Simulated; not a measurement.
**Single-point calculation, with input and output: EuS**

EuS (Fm-3m, 2 atoms in the cell), computed with DFT PBEsol+U, scalar-relativistic, plane waves, PAW, Ueff = 6 eV on Eu f, spin-polarised.

It belongs to a series of runs on one base structure; here: coarse mesh, to find the state of the open shells. Figures and captions count atoms from 1; the log counts them from 0 in places.

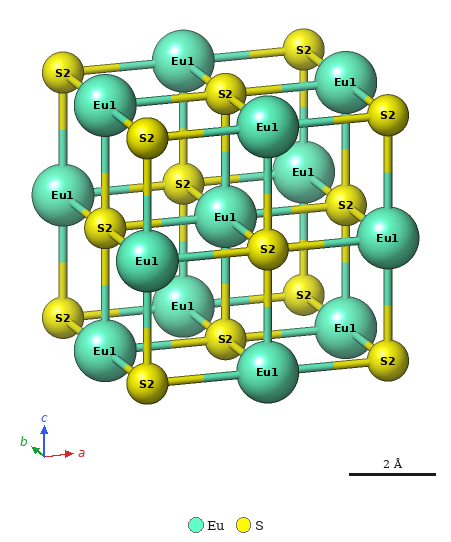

The structure (ball-and-stick view of the cell 4 times as large as that of the calculation, set on its symmetry axes, seen slightly off an axis; atoms are numbered from 1 in the order of the input).

### Input file
```yaml
crystal:
  lattice:
    - [0.0, 2.978501867, 2.978501867]
    - [2.978501867, 0.0, 2.978501867]
    - [2.978501867, 2.978501867, 0.0]
  atoms:
    - { symbol: Eu, position: [0.5, 0.5, 0.5], spin: 0.5 }
    - { symbol: S, position: [0.0, 0.0, 0.0] }
basis:
  ecutwfc: 420
  ecutrho_ratio: 4
kpoints:
  mp_grid: { grid: [4, 4, 4] }
hamiltonian:
  xc: pbesol
  hubbard: { sites: [{ species: Eu, l: f, u_eff: 6.0 }] }
scf:
  occupations: { method: gaussian, width: 0.05 }
output:
  forces: true
  stress: true
  eigenvalues: true
  populations: true
  hubbard: { sites: [{ species: Eu, l: f }] }
magnetization:
  spin_polarized: true
```

Machine: 4 threads of Arm Neoverse V1, 24 GiB of memory available, shared host.

Run as:
```bash
dft run input.yaml --threads 4 --pin off --max-ram 9216MiB --backend cpu --events-out ev --progress --plain --runs-dir out
```

### Log
```
Eu: projections on atomic orbitals take those of the free atom [Kr 4d10] 4f7 5s2 5p6 5d0 6s2, of charge +0.00 (hamiltonian.pseudopotentials.projection_atoms); the dataset's partial waves leave at most 1.0e-3 of an orbital's norm unspanned inside its sphere
S: projections on atomic orbitals take those of the free atom [Ne] 3s2 3p4, of charge +0.00 (hamiltonian.pseudopotentials.projection_atoms); the dataset's partial waves leave at most 1.6e-7 of an orbital's norm unspanned inside its sphere
band count auto-derived: 19 (N_el = 23.0; filled up to band 12; 16 by the electrons, moments and atoms)
Engine: dft, aarch64-unknown-linux-gnu
Pseudopotentials: kind: paw
Pseudopotential: Eu, paw, valence charge 17, recommended cutoff 420 eV (normal), Eu.paw
Pseudopotential: S, paw, valence charge 6, recommended cutoff 420 eV (normal), S.paw
Functional definition: PBEsol
  exchange = pbesol_x
  correlation = pbesol_c
Crystal: 2 atoms, lattice volume = 52.847 Å³
Basis set: ecut = 420 eV, 1037 PW (Γ), exchange–correlation on 60×60×60 points (8 copies of the dense FFT grid, shifted against one another)
Bands: 22, of which v1, the nominal top of the filled ones, is band 12 counted from 1 (11 counted from 0)
Symmetry: 48 space group operations
Space group: Fm-3m (ITA 225), of the structure as read, at distance tolerance 3.8e-5 Å
Magnetic group: BNS 225.116 (UNI 1618), of the structure as read, at distance tolerance 3.8e-5 Å
k-points: 8 of 64
Non-local potential: Eu, projectors of the file, l = 0: 3, l = 1: 2, l = 2: 2, l = 3: 3
Non-local potential: S, projectors of the file, l = 0: 2, l = 1: 2, l = 2: 2
PAW form: soft (Blöchl's): semilocal exchange-correlation on the pseudo side does not see the compensation charge
PAW frozen core: Eu, regenerated for the run's functional, and the local potential with it (the file was generated under x = pbe(κ = 0.804, μ = 0.2195149727645171), c = pbe(β = 0.06672455060314922))
PAW frozen core: S, regenerated for the run's functional, and the local potential with it (the file was generated under x = pbe(κ = 0.804, μ = 0.2195149727645171), c = pbe(β = 0.06672455060314922))
PAW one-centre angular grid: Eu, 590 points (default); XC on 64 Gauss nodes
PAW one-centre angular grid: S, 110 points (default); XC on 64 Gauss nodes
Initial density: superposition of atomic densities (chi_scale 0.1, normalization cell)
Initial wavefunctions: pseudopotential atomic-orbital guess
Functional: x = pbesol(κ = 0.804, μ = 0.12345679012345678), c = pbesol(β = 0.046)
SCF iter   1: F=—  HF=-9551.498034 eV  |F-HF|=—  |Δ(HF+E_count)|=         —  Δρ=2.25e-2 (↑1.82e-2 ↓2.25e-2)  dr2=1.06e0  dr2_m=7.75e-2  M=6.474 μB ∫|m|=6.504 μB  β_m=0.30  ethr=3.10e-3  ⟨swp⟩=6.0  Hψ=1757  notcnv=0  defer=1
preconditioner: auto → Kerker (q_TF=auto, 2.375 Å⁻¹)  [metal: Δε(μ)=0.030 eV  Ē_g=14.233 eV  σ=0.050 eV  W_gap=0.33  n_scr=14 (ndim 8)  ℏωp=23.4 eV  f_vac=0.000  D(μ)=2.62/eV (n_scr^D=26)]
spin=Collinear: Kerker preconditioning applied to the charge; magnetization (m = ρ↑ − ρ↓) channel mixes plain (no charge-response kernel on spin).
SCF iter   2: F=—  HF=-9551.438094 eV  |F-HF|=—  |Δ(HF+E_count)|=   5.99e-2  Δρ=1.64e-2 (↑1.27e-2 ↓1.64e-2)  dr2=5.35e-1  dr2_m=3.94e-2  M=6.519 μB ∫|m|=6.547 μB  β_m=0.65  ethr=3.10e-3  ⟨swp⟩=1.8  Hψ=570  notcnv=0
preconditioner: auto → none  [insulator: Δε(μ)=0.104 eV  Ē_g=14.196 eV  σ=0.050 eV  W_gap=0.85  n_scr=14 (ndim 8)  ℏωp=23.4 eV  f_vac=0.000  D(μ)=2.19/eV (n_scr^D=14)  ε∞_Penn≈3.7]
SCF iter   3: F=—  HF=-9551.426343 eV  |F-HF|=—  |Δ(HF+E_count)|=   1.18e-2  Δρ=2.55e-3 (↑1.73e-3 ↓2.55e-3)  dr2=7.87e-3  dr2_m=1.20e-3  M=6.656 μB ∫|m|=6.713 μB  β_m=0.68  ethr=2.33e-3  ⟨swp⟩=3.4  Hψ=696  notcnv=0
SCF iter   4: F=—  HF=-9551.664649 eV  |F-HF|=—  |Δ(HF+E_count)|=   2.38e-1  Δρ=1.16e-2 (↑1.16e-2 ↓1.08e-3)  dr2=6.12e-2  dr2_m=1.71e-2  M=6.719 μB ∫|m|=6.800 μB  β_m=0.68  ethr=3.42e-5  ⟨swp⟩=2.2  Hψ=700  notcnv=0
SCF iter   5: F=—  HF=-9551.696086 eV  |F-HF|=—  |Δ(HF+E_count)|=   3.14e-2  Δρ=7.64e-3 (↑7.64e-3 ↓1.25e-3)  dr2=2.34e-2  dr2_m=8.66e-3  M=6.719 μB ∫|m|=6.801 μB  β_m=0.84  ethr=3.42e-5  ⟨swp⟩=2.5  Hψ=759  notcnv=0
SCF iter   6: F=—  HF=-9551.865234 eV  |F-HF|=—  |Δ(HF+E_count)|=   1.69e-1  Δρ=6.82e-3 (↑6.82e-3 ↓8.49e-4)  dr2=1.88e-2  dr2_m=5.93e-3  M=6.719 μB ∫|m|=6.809 μB  β_m=0.84  ethr=3.42e-5  ⟨swp⟩=2.5  Hψ=841  notcnv=0
SCF iter   7: F=—  HF=-9551.963303 eV  |F-HF|=—  |Δ(HF+E_count)|=   9.81e-2  Δρ=2.28e-3 (↑2.28e-3 ↓1.06e-4)  dr2=2.54e-3  dr2_m=6.28e-4  M=6.719 μB ∫|m|=6.815 μB  β_m=0.86  ethr=3.42e-5  ⟨swp⟩=2.9  Hψ=798  notcnv=0
SCF iter   8: F=—  HF=-9552.038033 eV  |F-HF|=—  |Δ(HF+E_count)|=   7.47e-2  Δρ=2.52e-3 (↑2.52e-3 ↓6.86e-5)  dr2=2.96e-3  dr2_m=7.97e-4  M=6.719 μB ∫|m|=6.818 μB  β_m=0.93  ethr=1.11e-5  ⟨swp⟩=2.4  Hψ=750  notcnv=0
SCF iter   9: F=—  HF=-9552.079090 eV  |F-HF|=—  |Δ(HF+E_count)|=   4.11e-2  Δρ=9.88e-4 (↑9.88e-4 ↓6.04e-5)  dr2=4.84e-4  dr2_m=1.22e-4  M=6.719 μB ∫|m|=6.819 μB  β_m=0.97  ethr=1.11e-5  ⟨swp⟩=2.4  Hψ=720  notcnv=0
SCF iter  10: F=—  HF=-9552.104345 eV  |F-HF|=—  |Δ(HF+E_count)|=   2.53e-2  Δρ=4.96e-4 (↑4.96e-4 ↓1.61e-5)  dr2=1.15e-4  dr2_m=2.98e-5  M=6.719 μB ∫|m|=6.819 μB  β_m=0.90  ethr=2.10e-6  ⟨swp⟩=2.1  Hψ=648  notcnv=0
SCF iter  11: F=—  HF=-9552.548009 eV  |F-HF|=—  |Δ(HF+E_count)|=         —  Δρ=5.22e-2 (↑5.22e-2 ↓3.05e-3)  dr2=1.25e0  dr2_m=3.33e-1  M=7.000 μB ∫|m|=7.175 μB  β_m=0.90  ethr=4.99e-7  ⟨swp⟩=2.1  Hψ=704  notcnv=0
Mixer restart at iter 11: flushing history
SCF iter  12: F=—  HF=-9554.493920 eV  |F-HF|=—  |Δ(HF+E_count)|=    1.95e0  Δρ=4.54e-2 (↑4.54e-2 ↓1.52e-2)  dr2=1.81e0  dr2_m=1.39e-1  M=7.000 μB ∫|m|=7.122 μB  β_m=0.58  ethr=4.99e-7  ⟨swp⟩=6.9  Hψ=2193  notcnv=0
SCF iter  13: F=—  HF=-9553.257681 eV  |F-HF|=—  |Δ(HF+E_count)|=    1.24e0  Δρ=1.27e-2 (↑1.27e-2 ↓3.14e-3)  dr2=4.07e-2  dr2_m=2.64e-2  M=7.000 μB ∫|m|=7.155 μB  β_m=0.80  ethr=4.99e-7  ⟨swp⟩=5.9  Hψ=1908  notcnv=0
SCF iter  14: F=—  HF=-9553.407369 eV  |F-HF|=—  |Δ(HF+E_count)|=   1.50e-1  Δρ=6.51e-3 (↑6.51e-3 ↓5.37e-4)  dr2=2.29e-2  dr2_m=4.93e-3  M=7.000 μB ∫|m|=7.131 μB  β_m=0.73  ethr=4.99e-7  ⟨swp⟩=5.4  Hψ=1495  notcnv=0
SCF iter  15: F=—  HF=-9553.409996 eV  |F-HF|=—  |Δ(HF+E_count)|=   2.63e-3  Δρ=3.02e-3 (↑3.02e-3 ↓1.40e-4)  dr2=4.19e-3  dr2_m=1.11e-3  M=7.000 μB ∫|m|=7.132 μB  β_m=0.67  ethr=4.99e-7  ⟨swp⟩=3.1  Hψ=1004  notcnv=0
SCF iter  16: F=—  HF=-9553.411719 eV  |F-HF|=—  |Δ(HF+E_count)|=   1.72e-3  Δρ=1.16e-3 (↑1.16e-3 ↓3.97e-5)  dr2=6.50e-4  dr2_m=1.67e-4  M=7.000 μB ∫|m|=7.132 μB  β_m=0.82  ethr=4.99e-7  ⟨swp⟩=3.2  Hψ=858  notcnv=0
SCF iter  17: F=—  HF=-9553.411907 eV  |F-HF|=—  |Δ(HF+E_count)|=   1.89e-4  Δρ=1.37e-4 (↑1.37e-4 ↓9.21e-6)  dr2=9.22e-6  dr2_m=2.16e-6  M=7.000 μB ∫|m|=7.133 μB  β_m=0.82  ethr=4.99e-7  ⟨swp⟩=2.5  Hψ=688  notcnv=0
Initial density: handed on by an earlier stage of this run
iter 1 solved again at ethr=5.79e-8 eV; its pass at ethr=4.35e-6 eV (dr2=1.33e-5 eV) is discarded
SCF iter   1: F=—  HF=-9553.411913 eV  |F-HF|=—  |Δ(HF+E_count)|=         —  Δρ=7.85e-5 (↑7.85e-5 ↓9.40e-6)  dr2=3.33e-6  dr2_m=6.64e-7  M=7.000 μB ∫|m|=7.133 μB  ethr=5.79e-8  ⟨swp⟩=2.4  Hψ=2908  notcnv=0
iteration 1: the SCF starts in the orbital order of the open f shells that the search before it chose, by its bands or by converging an SCF in each of two, with that order's moments; no other order was found more than 0.2 meV higher (one found slightly lower counts as degenerate)
preconditioner: auto → none  [insulator: Δε(μ)=0.587 eV  Ē_g=14.198 eV  σ=0.050 eV  W_gap=1.00  n_scr=14 (ndim 8)  ℏωp=23.4 eV  f_vac=0.000  D(μ)=0.00/eV (n_scr^D=0)  ε∞_Penn≈3.7]
SCF iter   2: F=—  HF=-9553.411917 eV  |F-HF|=—  |Δ(HF+E_count)|=   3.95e-6  Δρ=1.15e-4 (↑1.15e-4 ↓2.44e-5)  dr2=9.20e-6  dr2_m=1.13e-6  M=7.000 μB ∫|m|=7.133 μB  β_m=0.30  ethr=1.45e-8  ⟨swp⟩=2.1  Hψ=536  notcnv=0
iter 3 met the thresholds in force, and the SCF goes on: an eigenvalue changes by 0.23 meV, over its tolerance of 0.07 meV (output.eigenvalues, Limitations)
SCF iter   3: F=-9553.411913 eV  HF=-9553.411913 eV  |F-HF|=2.95e-8  |Δ(HF+E_count)|=   3.80e-6  Δρ=4.70e-6 (↑3.99e-6 ↓4.70e-6)  dr2=4.00e-8  dr2_m=1.80e-9  M=7.000 μB ∫|m|=7.133 μB  β_m=0.30  ethr=4.35e-10  ⟨swp⟩=4.9  Hψ=1849  notcnv=0
SCF iter   4: F=-9553.411913 eV  HF=-9553.411913 eV  |F-HF|=1.49e-9  |Δ(HF+E_count)|=   1.09e-8  Δρ=2.43e-6 (↑2.22e-6 ↓2.43e-6)  dr2=3.97e-9  dr2_m=1.11e-9  M=7.000 μB ∫|m|=7.133 μB  ethr=1.74e-10  ⟨swp⟩=2.2  Hψ=917  notcnv=0
SCF 1 converged in 4 iterations: F = -9553.411913 eV  dr2 = 3.97e-9
  greatest PAW one-centre occupation: 1.000 electrons in one spin orbital (limit 2), on the Eu atom at site 0 (counted from 0), in its partial waves of l = 0
SCF converged after 21 iterations (17 of them in the search for the orbital order of the open f shells)
an eigenvalue changed by more than its tolerance at an iteration that met the thresholds in force, so the SCF went on 1 time: the last check found none over its tolerance
Magnetization: 7.0000 μB (15.0000 up, 8.0000 down)
Absolute magnetization: 7.1329 μB (∫|ρ↑−ρ↓|, with the PAW one-centre terms)
Spin contamination: 0.0087 ħ² per cell (⟨S²⟩ above its minimum at these occupations)
Per-site moments (μB) at R_I (Å): [(6.8600966229545435, 1.2286320201374998), (-0.06255062750097082, 1.2286320201374998)]
Free energy (F): -9553.411913 eV
Harris-Foulkes:  -9553.411913 eV  (|F-HF|=1.49e-9)
Internal energy: -9553.411913 eV  (E = F + TS)
E sigma→0 (E₀):  -9553.411913 eV
Fermi energy:    9.146459 eV
--- Per-component energies (eV) ---
  E_band       = -20.999296
  E_kinetic    = 457.926418
  E_local      = -2167.259884  (includes V_loc(G=0)·N_el)
  E_nonlocal   = 511.352334
  E_hartree    = 860.978342
  E_xc         = -271.979640
  E_vxc        = -289.681002  (∫ρ·V_xc dr)
  E_hubbard    = 0.130768  (on-site DFT+U / exact-exchange correction)
  E_vhub       = -20.688750  (the Hubbard potential's part of the band-sum identity)
  E_paw        = -6875.565647  (= ΣΔE_a)
  E_vpaw       = -234.606408  (= ΣTr[D̂ρ^β])
  E_aug_tail   = 0.000001  (compensation charges beyond the density's cutoff)
  E_ewald      = -2069.643386
  E_core_change = 0.648780  (= ΣΔE_core)
  E_smearing   = -0.000000  (= −TS)
  E_closure    = 0.000000  (closes the sum)
  Σ components = -9553.411913   (vs F -9553.411913, Δ=0.00e0)
--- Forces (eV/Å), atoms counted from 1 ---
  atom   1  Eu     0.00000000    -0.00000000    -0.00000000
  atom   2  S     -0.00000000    -0.00000000     0.00000000
  max |Σ_I F_I| component: 9.45e-29 eV/Å
--- Stress (GPa, compression-positive) ---
       -1.892606       0.000000      -0.000000
        0.000000      -1.892606      -0.000000
        0.000000      -0.000000      -1.892606
  P = ⅓ Tr σ = -1.8926 GPa (-18.926 kbar)
--- Band table (eV; the first three rows and the last of 16) ---
  k-point 0 ↑: bands = ["-30.6903", "-9.4861", "-9.4861", "-9.4861", "-3.2051", "6.7895", "6.7895", "6.7895", "7.6306", "7.8369", "7.8369", "7.8369", "8.8622", "8.8622", "8.8622", "11.0306", "11.3804", "11.3804", "11.3804", "12.2741", "12.2741", "17.6352"]
  k-point 1 ↑: bands = ["-30.6834", "-9.6753", "-9.4993", "-9.4993", "-2.7870", "5.7800", "6.6213", "6.6213", "7.6682", "7.7572", "7.7572", "7.8397", "8.0350", "8.1361", "8.1361", "11.7009", "12.4115", "12.4115", "13.3321", "14.1471", "14.1471", "18.8481"]
  k-point 2 ↑: bands = ["-30.6766", "-9.8497", "-9.5127", "-9.5127", "-2.3557", "4.8518", "6.3961", "6.3961", "7.6599", "7.6817", "7.6817", "7.7980", "7.7980", "7.8422", "7.8474", "13.1670", "13.5741", "14.0433", "14.0433", "16.9395", "16.9395", "16.9736"]
  k-point 7 ↓: bands = ["-27.5619", "-7.3999", "-7.3999", "-7.3669", "-2.5828", "6.2945", "6.7050", "6.7050", "12.5687", "12.5687", "14.5831", "15.1996", "16.3881", "18.0897", "18.0897", "18.3339", "18.3592", "18.4293", "18.4569", "18.4569", "18.5128", "18.9148"]
Occupation matrices written to [file]
--- Löwdin populations: 2 sites ---
  site symbol       q [e]    m [muB]
     0     Eu     16.6969     7.0772
     1      S      6.2707    -0.0846
  spilling = 0.001408 (of n_electrons = 23.000000)
--- Occupation matrices: 1 shell (run DFT+U table (all-electron-ortho-atomic); ε = 9.53e-4) ---
  Eu0 f_4F: site group Oh (m-3m)
  Eu0 f_4F up     Tr n = 6.9698  λ = 0.994 0.994 0.994 0.996 0.997 0.997 0.997  [3× z3 0.33 (T1u 1.00) T1u(1.00) | 4× z(x2-y2) 0.25 (T2u 0.75) T2u(0.75)]
  Eu0 f_4F dn     Tr n = 0.0136  λ = 0.000 0.001 0.001 0.001 0.003 0.003 0.003  [xyz 1.00 (A2u 1.00) A2u(1.00) | 3× z(x2-y2) 0.33 (T2u 1.00) T2u(1.00) | 3× z3 0.33 (T1u 1.00) T1u(1.00)]
  Tr n, λ and their labels are of the run-group-symmetrised matrices; stabiliser: 48 of 96 elements of G0×{1,Θ} (closed), max defect 4.0e-15 at τ = 2.0e-4
```

### File populations.tsv
```
# site	symbol	l	j	q_up	q_dn
# orbitals = lowdin
# n_electrons = 23.000000
# spilling = 0.001408
# projection_atom_Eu: [Kr 4d10] 4f7 5s2 5p6 5d0 6s2
# projection_atom_S: [Ne] 3s2 3p4
0	Eu	0_5S	-	0.975641	0.978325
0	Eu	0_6S	-	0.193198	0.178971
0	Eu	1_5P	-	2.991553	2.986070
0	Eu	2_5D	-	0.753440	0.648186
0	Eu	3_4F	-	6.973222	0.018276
1	S	0_3S	-	0.791555	0.797934
1	S	1_3P	-	2.301499	2.379750
```

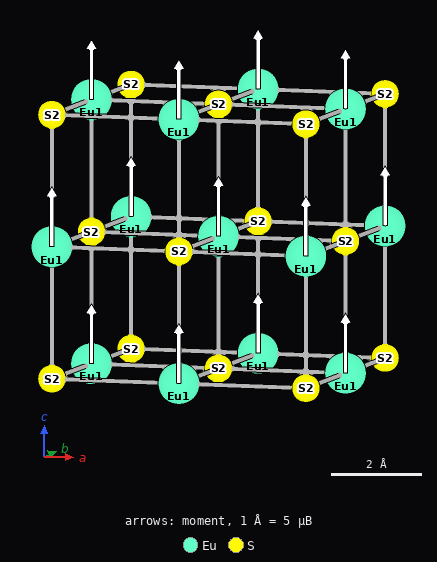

Magnetic moments of the sites as white arrows (ball-and-stick view of the cell 4 times as large as that of the calculation, set on its symmetry axes, seen slightly off an axis; atoms are numbered from 1 in the order of the input); small moments hardly show. The run is collinear, so the axis drawn is arbitrary. Site moments: Eu1 (6.86 μB); S2 (−0.06 μB). They are counted near the atoms and needn't add up to the moment of the cell.

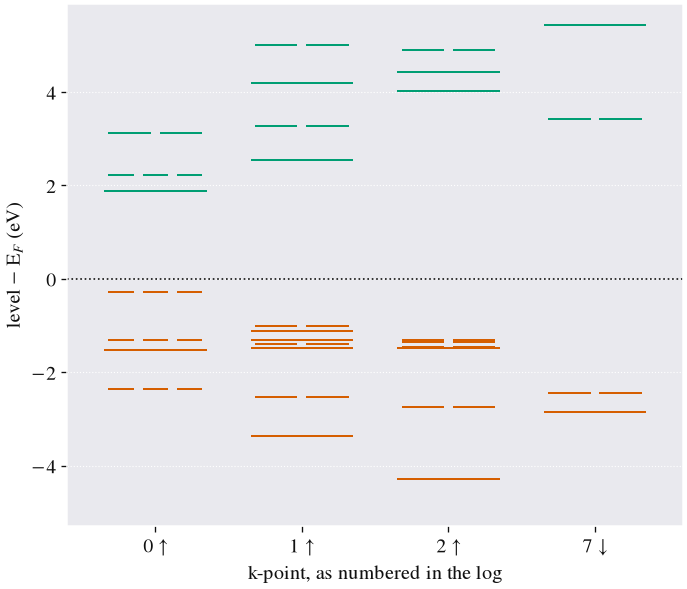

Kohn–Sham levels near the Fermi level (dotted) at the few k-points that the log prints; levels within 0.02 eV of each other stand side by side. Among these points the highest filled and lowest empty levels are 2.17 eV apart; the gap on the full mesh, 0.57 eV, has an edge at a point that isn't printed.

### Results in brief

| quantity | value |
| --- | --- |
| outcome | converged |
| space group (tolerance 0.01 Å) | Fm-3m (225) |
| electrons treated | 23 |
| free energy | −9553.4119 eV |
| Fermi energy | 9.146 eV |
| gap on the k-point mesh | 0.57 eV |
| net moment of the cell | 7.00 μB |
| integrated absolute moment | 7.13 μB |
| pressure | −1.89 GPa |
| largest force (length of the vector) | under 0.001 eV/Å |
| wall time | 5.3 s (CPU time 17 s) |
| peak memory | 0.38 GiB |

Warnings of the run: the state was not tested for a lower one. DFT+U on an f shell has many self-consistent states, and spin–orbit coupling is left out here.
